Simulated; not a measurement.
# BP (honeycomb monolayer): converging the G0W0 gap, part 2 of 2

Aim: see how the G0W0 gap of BP (honeycomb monolayer) on PBE moves with empty bands and screening cutoff, and what each rung costs.

G0W0 on PBE, plane waves, PAW; PAW set soft_1. Known limits of the many-body steps: not at the basis limit; coarse mesh for a sheet.

So far. Step 5 (738 empty bands, screening to 135 eV): Against the run with 6×6×1 mesh, 402 empty bands, screening to 90 eV, PAW set soft_1 files, the gap moves by +0.009 eV.

## Step 6: Changing the k mesh: 3×3×1 mesh, 186 empty bands, screening to 54 eV, PAW set soft_1 files

Only the mesh changes. It samples the long-range screening, which converges on its own terms. Bands and cutoff differ from the step before, so it is read against an earlier run that matches them.

Input file input.yaml:

```yaml
crystal:
  lattice:
    - [3.2134492997, 0.0, 0.0]
    - [-1.6067246498, 2.7829287273, 0.0]
    - [0.0, 0.0, 23.2]
  atoms:
    - { symbol: B, position: [0.3333333333, 0.6666666667, 0.4999992744] }
    - { symbol: P, position: [0.6666666667, 0.3333333333, 0.5000007256] }
  periodic: [true, true, false]
kpoints:
  mp_grid: { grid: [3, 3, 1] }
hamiltonian:
  xc: pbe
  pseudopotentials: { kind: paw, paw: { folder: soft_1 } }
scf:
  occupations: { method: fixed }
gw:
  n_empty_bands: 186
  ecut_chi: 54.0
  qp_bands: [v2, c2]
  qp_kpoints: band_edges
  screening: { model: contour_deformation }
```

Started as:

```bash
dft run input.yaml --threads 4 --pin off --max-ram 17510MiB --backend cpu --events-out ev --progress --plain --runs-dir out
```

Numbers of over 12 decimals in the logs are rounded to 6 here.

Log:

```text
[...]
Crystal: 2 atoms, lattice volume = 207.473 Å³
Basis set: ecut = 420 eV, 4085 PW (Γ)
Bands: 8, of which v1, the nominal top of the filled ones, is band 4 counted from 1 (3 counted from 0)
Symmetry: 12 space group operations
[...]
k-points: 3 of 9 (time reversal used)
[...]
1     6     -1.5819    -6.7349    -4.7479   -11.6628  0.5925    -1.3980    -1.4018  root ?
     2     3    -11.3743   -17.4581     4.2930   -13.2094  0.5337   -11.3302   -11.3299  root ?
     2     4     -5.0412   -14.4534     1.7679   -12.7473  0.6241    -4.9797    -4.9793  root
     2     5     -4.2656    -6.5862    -4.1542   -10.9250  0.6257    -4.0780    -4.0810  root
     2     6      1.2584    -3.3933    -4.4458    -7.7351  0.6092     1.1556     1.1544  root
[key lines of the parts left out:]
SCF converged after 7 iterations
Free energy (F): -911.360333 eV
Fermi energy:    -5.041187 eV
```

Wall time 6.9 s (4 threads of Arm Neoverse V1, shared host); peak memory 0.87 GiB.

This step gave:

| Quantity | Value |
| --- | --- |
| bands summed | 190 |
| plane waves in the screening matrix | 165 |
| G0W0 gap on the mesh | 0.8984 eV |
| k of the valence top | 0.3333, 0.3333, 0 |
| k of the conduction bottom | 0.3333, 0.3333, 0 |
| starting gap on the mesh | 0.7756 eV |
| least direct G0W0 gap on the computed points | 0.8984 eV |

Against the run with 6×6×1 mesh, 186 empty bands, screening to 54 eV, PAW set soft_1 files, the gap moves by −0.47 eV, while the start moved by −0.10 eV.

## Step 7: Changing the k mesh: 9×9×1 mesh, 186 empty bands, screening to 54 eV, PAW set soft_1 files

input.yaml: that of step 6 with these lines changed.

```diff
@@ -10,3 +10,3 @@
 kpoints:
-  mp_grid: { grid: [3, 3, 1] }
+  mp_grid: { grid: [9, 9, 1] }
 hamiltonian:
```

Log:

```text
[...]
Crystal: 2 atoms, lattice volume = 207.473 Å³
Basis set: ecut = 420 eV, 4085 PW (Γ)
Bands: 8, of which v1, the nominal top of the filled ones, is band 4 counted from 1 (3 counted from 0)
Symmetry: 12 space group operations
[...]
k-points: 12 of 81 (time reversal used)
[...]
10     6      0.8081    -7.0680    -5.1621   -12.8854  0.6921     1.6446     1.4633  root ?
    11     3    -11.3831   -17.5591     4.0864   -13.2283  0.5471   -11.6435   -11.6276  root ?
    11     4     -5.1203   -13.4955     0.5667   -12.7276  0.6505    -5.3261    -5.3214  root
    11     5     -4.2277    -7.6914    -2.8808   -11.0132  0.6529    -3.7564    -3.7869  root
    11     6      1.2596    -3.4064    -4.0194    -7.7604  0.6684     1.6088     1.5942  root
[key lines of the parts left out:]
SCF converged after 7 iterations
Free energy (F): -911.684583 eV
Fermi energy:    -5.120291 eV
```

The job ended after 53 s (4 threads; peak memory 1.1 GiB).

This step gave:

- bands summed: 190
- plane waves in the screening matrix: 165
- G0W0 gap on the mesh: 1.535 eV
- k of the valence top: 0.3333, 0.3333, 0
- k of the conduction bottom: 0.3333, 0.3333, 0
- starting gap on the mesh: 0.8926 eV
- least direct G0W0 gap on the computed points: 1.535 eV

Against the run with 3×3×1 mesh, 186 empty bands, screening to 54 eV, PAW set soft_1 files, the gap moves by +0.64 eV, while the start moved by +0.12 eV.

## Step 8: Convergence and cost

Times are wall times on 4 threads of Arm Neoverse V1, shared host, good to a factor of about two.

| mesh | files | frequency | bands summed | cutoff (eV) | start (eV) | G0W0 (eV) | time | host memory (GiB) |
| --- | --- | --- | --- | --- | --- | --- | --- | --- |
| 6×6×1 | PAW set soft_1 | contour deformation | 70 | 27 | 0.880 | 1.355 | 5.5 s | 0.51 |
| 6×6×1 | PAW set soft_1 | contour deformation | 190 | 54 | 0.880 | 1.370 | 20 s | 1.1 |
| 6×6×1 | PAW set soft_1 | contour deformation | 406 | 90 | 0.880 | 1.384 | 91 s | 2.7 |
| 6×6×1 | PAW set soft_1 | contour deformation | 742 | 135 | 0.880 | 1.394 | 5.4 min | 6.3 |
| 3×3×1 | PAW set soft_1 | contour deformation | 190 | 54 | 0.776 | 0.898 | 6.9 s | 0.87 |
| 9×9×1 | PAW set soft_1 | contour deformation | 190 | 54 | 0.893 | 1.535 | 53 s | 1.1 |

The parts of the quasiparticle energy at the two band edges (eV; QP = start + Σx + Σc − Vxc):

```csv
run,edge,start,Σx,Σc,Vxc,Z,QP
70 bands,valence top,-5.11,-13.70,1.13,-12.73,0.63,-4.96
70 bands,conduction bottom,-4.23,-7.47,-2.91,-11.01,0.63,-3.60
190 bands,valence top,-5.11,-13.70,0.84,-12.73,0.62,-5.24
190 bands,conduction bottom,-4.23,-7.47,-3.17,-11.01,0.62,-3.87
406 bands,valence top,-5.11,-13.70,0.68,-12.73,0.61,-5.41
406 bands,conduction bottom,-4.23,-7.47,-3.32,-11.01,0.62,-4.02
742 bands,valence top,-5.11,-13.70,0.59,-12.73,0.61,-5.49
742 bands,conduction bottom,-4.23,-7.47,-3.40,-11.01,0.62,-4.10
```

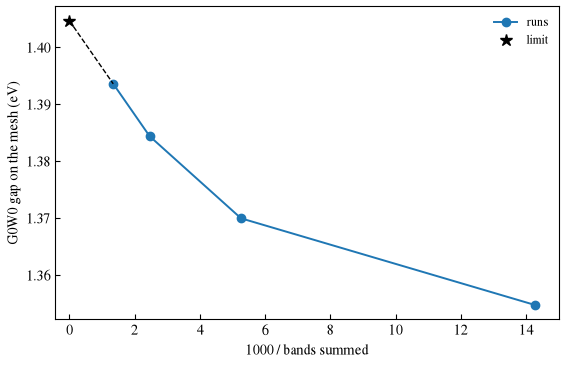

The gap against one over the number of bands; the dashed line carries the two highest rungs to the limit.

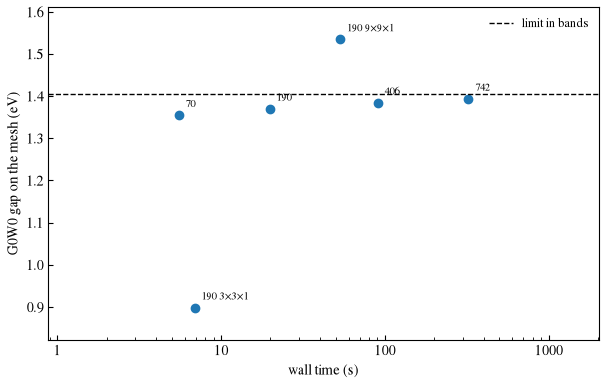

Result against wall time.

## Step 9: Outcome

| Item | Value |
| --- | --- |
| 70 bands, 27 eV | 1.355 eV |
| 190 bands, 54 eV | 1.370 eV |
| 406 bands, 90 eV | 1.384 eV |
| 742 bands, 135 eV | 1.394 eV |
| estimated limit in bands and cutoff | 1.40 eV |
| mesh and start | 6×6×1, PBE |

What this shows: A line in one over the bands through the two highest rungs gives 1.40 eV, +0.01 eV from the top rung; the pair below gives 1.40 eV, in fair agreement. The rungs stand 0.05 eV (70 bands), 0.03 eV (190 bands), 0.02 eV (406 bands) and 0.01 eV (742 bands) from it. From 70 to 742 bands the gap moves by +0.04 eV while the time grows 59-fold. Σc changes by −0.53 eV at the valence top and −0.50 eV at the conduction bottom, so the levels themselves move more than the gap between them. On the 3×3×1 mesh in place of 6×6×1 the gap differs by −0.47 eV, of which −0.10 eV is already in the start. On the 9×9×1 mesh in place of 6×6×1 the gap differs by +0.16 eV, of which +0.01 eV is already in the start. The cheapest rung within 0.1 eV of this estimate is that with 70 bands (5.5 s). The mesh in the plane is coarse for a sheet; gap and any exciton binding can still move on denser ones.

[Paths, hosts, dates, memory and timing lines, banners, echoed tables and standing remarks are left out of the program output.]

[Logs are printed without paths, hosts, clocks, repeated set-up lines and the standing remarks that a program may print on its own settings, such as how far it seeks lower states.]

[Runs of the session that timed out or met a known fault of the program may be left out.]

[Cells called generated may have been cut or substituted from an entry of the Crystallography Open Database or the Materials Project.]

[Hosts, paths, dates, database ids (printed as entryN), source tags and the programs' standing remarks are cut or masked in the printed files.]
